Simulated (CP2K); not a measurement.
**AM1 run of CH4F2NSi (SMILES [CH2][Si](N)(F)F)**

Aim: the vertical doublet–quartet gap of CH4F2NSi at AM1, from 2 runs. 

The results are computed with CP2K 2026.2.

6 further runs of the same task are left out: 2 that didn't finish, 4 set aside as unsound or not needed.

### Step 1. Starting point

CH4F2NSi has 9 atoms, charge 0, and is taken as a doublet. As SMILES, `[CH2][Si](N)(F)F`. The coordinates come from a PBE0-D4/def2-TZVP relaxation. This is one conformer, not always the lowest.

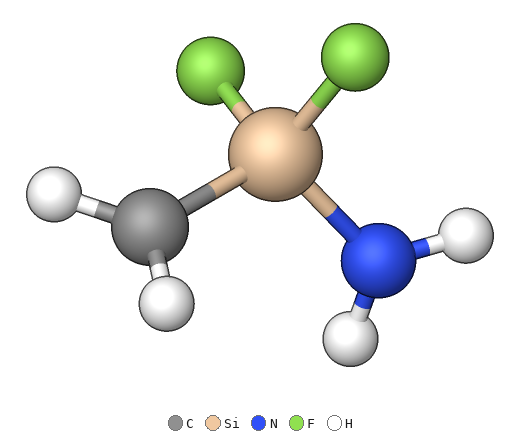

Viewed from a chosen angle; carbon grey, silicon light orange, nitrogen blue, fluorine green, hydrogen white.

### Step 2. A single-point energy at AM1

Input file molecule.xyz:

```xyz
9

C     -0.763100     1.160900    -0.667300
Si     0.513100    -0.062600    -0.222300
N      0.040900    -1.027100     1.079700
F      0.867500    -0.865400    -1.552600
F      1.891100     0.605000     0.209000
H     -1.341000     1.694200     0.079700
H     -0.975600     1.430100    -1.696400
H     -0.863600    -1.465700     1.112900
H      0.719500    -1.515700     1.640200
```

Input file mol.inp:

```
&FORCE_EVAL
 METHOD QS
 &DFT
  MULTIPLICITY 2
  UKS T
  &QS
   METHOD AM1
   EPS_DEFAULT 1.0E-10
   &SE
    &COULOMB
     CUTOFF [angstrom] 50
     RC_RANGE [angstrom] 0
    &END COULOMB
    &EXCHANGE
     CUTOFF [angstrom] 50
     RC_RANGE [angstrom] 0
    &END EXCHANGE
   &END SE
  &END QS
  &POISSON
   PERIODIC NONE
   POISSON_SOLVER ANALYTIC
  &END POISSON
  # self-consistent field
  &SCF
   SCF_GUESS ATOMIC
   EPS_SCF 1.0E-06
   MAX_SCF 40
   &OT
    MINIMIZER DIIS
    PRECONDITIONER FULL_SINGLE_INVERSE
   &END OT
   &OUTER_SCF
    EPS_SCF 1.0E-06
    MAX_SCF 10
   &END OUTER_SCF
  &END SCF
  &PRINT
   &MOMENTS
    PERIODIC F
    REFERENCE COM
    MAX_MOMENT 1
   &END MOMENTS
   &MO_CUBES
    NLUMO 1
    NHOMO -1
    WRITE_CUBE F
   &END MO_CUBES
   &HIRSHFELD OFF
   &END HIRSHFELD
  &END PRINT
 &END DFT
 # atoms, cell and kinds
 &SUBSYS
  # box in angstrom
  &CELL
   ABC 15.2 15.2 15.3
   PERIODIC NONE
  &END CELL
  &TOPOLOGY
   COORD_FILE_NAME molecule.xyz
   COORD_FILE_FORMAT XYZ
   &CENTER_COORDINATES
   &END CENTER_COORDINATES
  &END TOPOLOGY
 &END SUBSYS
&END FORCE_EVAL

&GLOBAL
 PROJECT_NAME mol
 RUN_TYPE ENERGY
 PRINT_LEVEL MEDIUM
&END GLOBAL
```

On the command line:

```sh
$ OMP_NUM_THREADS=1 cp2k.psmp -i mol.inp -o mol.out
```

Output, cut to the lines that bear on the results:

```text
CP2K| version string:                                       CP2K version 2026.2
[...]
 GLOBAL| Method name                                                        CP2K
[...]
 GLOBAL| Run type                                                         ENERGY
[...]
                             - Atoms:                                          9
[...]
                             - Spherical basis functions:                     24
[...]
 Number of electrons:                                                         16
[...]
     1 OT DIIS     0.80E-01    0.0     0.16143303       -48.0359407626 -4.80E+01
[...]
    28 OT DIIS     0.80E-01    0.0     0.00000100       -53.2267275105 -5.35E-10
  *** SCF run converged in    28 steps ***
  Core-core repulsion energy [eV]:                           2258.89381191673738
  Core Hamiltonian energy [eV]:                             -2449.99332057090760
  Two-electron integral energy [eV]:                        -2514.54681012243645
  Electronic energy [eV]:                                   -3707.26672563212605
  Total energy [eV]:                                        -1448.37291371538845
  Atomic reference energy [eV]:                              1440.07874371191383
  Heat of formation [kcal/mol]:                              -191.26811924516559
[...]
 SE_DIPOLE| Moment [Debye]          1.69728228       0.80977335      -0.92046552
 SE_DIPOLE| Derivative [a.u.]       0.00000000       0.00000000       0.00000000
 *** WARNING in qs_scf_post_se.F:140 :: Printing of MO cube files not ***
 *** implemented for Semi-Empirical method.                           ***
 ENERGY| Total FORCE_EVAL ( QS ) energy [hartree]            -53.226727510457664
[...]
```

Run time: 1.2 s. Hardware: 1 thread of Arm Neoverse V1, shared host.

### Step 3. The quartet at the same level

molecule.xyz is that of step 2.

Input file qs.inp:

```
&FORCE_EVAL
 METHOD Quickstep
 &DFT
  MULTIPLICITY 4
  SPIN_POLARIZED T
  &QS
   METHOD AM1
   EPS_DEFAULT 1.0E-10
   &SE
    &COULOMB
     CUTOFF [angstrom] 50
     RC_RANGE [angstrom] 0
    &END COULOMB
    &EXCHANGE
     CUTOFF [angstrom] 50
     RC_RANGE [angstrom] 0
    &END EXCHANGE
   &END SE
  &END QS
  # isolated system
  &POISSON
   PERIODIC NONE
   POISSON_SOLVER ANALYTIC
  &END POISSON
  # SCF settings
  &SCF
   SCF_GUESS ATOMIC
   EPS_SCF 1.0E-06
   MAX_SCF 40
   &OT
    MINIMIZER DIIS
    PRECONDITIONER FULL_SINGLE_INVERSE
   &END OT
   &OUTER_SCF
    EPS_SCF 1.0E-06
    MAX_SCF 10
   &END OUTER_SCF
  &END SCF
  # extra output
  &PRINT
   &MOMENTS
    PERIODIC F
    REFERENCE COM
    MAX_MOMENT 1
   &END MOMENTS
   &MO_CUBES
    NLUMO 1
    NHOMO -1
    WRITE_CUBE F
   &END MO_CUBES
   &HIRSHFELD OFF
   &END HIRSHFELD
  &END PRINT
 &END DFT
 # atoms, cell and kinds
 &SUBSYS
  &CELL
   ABC 15.2 15.2 15.3
   PERIODIC NONE
  &END CELL
  &TOPOLOGY
   COORD_FILE_NAME molecule.xyz
   COORD_FILE_FORMAT XYZ
   &CENTER_COORDINATES
   &END CENTER_COORDINATES
  &END TOPOLOGY
 &END SUBSYS
&END FORCE_EVAL

&GLOBAL
 PROJECT_NAME qs
 RUN_TYPE ENERGY
 PRINT_LEVEL MEDIUM
&END GLOBAL
```

On the command line:

```sh
$ OMP_NUM_THREADS=1 cp2k.psmp -i qs.inp > qs.out 2>&1
```

Output, cut to the lines that bear on the results:

```text
CP2K| version string:                                       CP2K version 2026.2
[...]
 GLOBAL| Method name                                                        CP2K
[...]
 GLOBAL| Run type                                                         ENERGY
[...]
                             - Atoms:                                          9
[...]
                             - Spherical basis functions:                     24
[...]
 Number of electrons:                                                         17
[...]
     1 OT DIIS     0.80E-01    0.0     0.17060498       -47.9617736319 -4.80E+01
[...]
     8 OT DIIS     0.80E-01    0.0     0.00000075       -53.0894731690 -5.93E-10
  *** SCF run converged in     8 steps ***
  Core-core repulsion energy [eV]:                           2258.89381191673738
  Core Hamiltonian energy [eV]:                             -2425.42923281730646
  Two-electron integral energy [eV]:                        -2556.20522448773727
  Electronic energy [eV]:                                   -3703.53184506117532
  Total energy [eV]:                                        -1444.63803314443794
  Atomic reference energy [eV]:                              1440.07874371191383
  Heat of formation [kcal/mol]:                              -105.13972036839226
[...]
 SE_DIPOLE| Moment [Debye]          2.42629496       2.17868179      -3.31337912
 SE_DIPOLE| Derivative [a.u.]       0.00000000       0.00000000       0.00000000
 *** WARNING in qs_scf_post_se.F:140 :: Printing of MO cube files not ***
 *** implemented for Semi-Empirical method.                           ***
 ENERGY| Total FORCE_EVAL ( QS ) energy [hartree]            -53.089473169015903
[...]
```

Run time: 1.6 s. Hardware: 1 thread of Arm Neoverse V1, shared host.

### Step 4. What came out

Level: AM1.

| quantity | value |
| --- | --- |
| doublet: total energy | -53.22673 Eh |
| doublet: dipole moment | 2.09 D |
| doublet: heat of formation | -191.3 kcal/mol |
| quartet: total energy | -53.08947 Eh |
| quartet: dipole moment | 4.65 D |
| quartet: heat of formation | -105.1 kcal/mol |
| vertical energy of the quartet above the doublet | 3.735 eV |

**Reading.** At this shape the quartet lies 3.73 eV (86 kcal/mol) above the doublet.
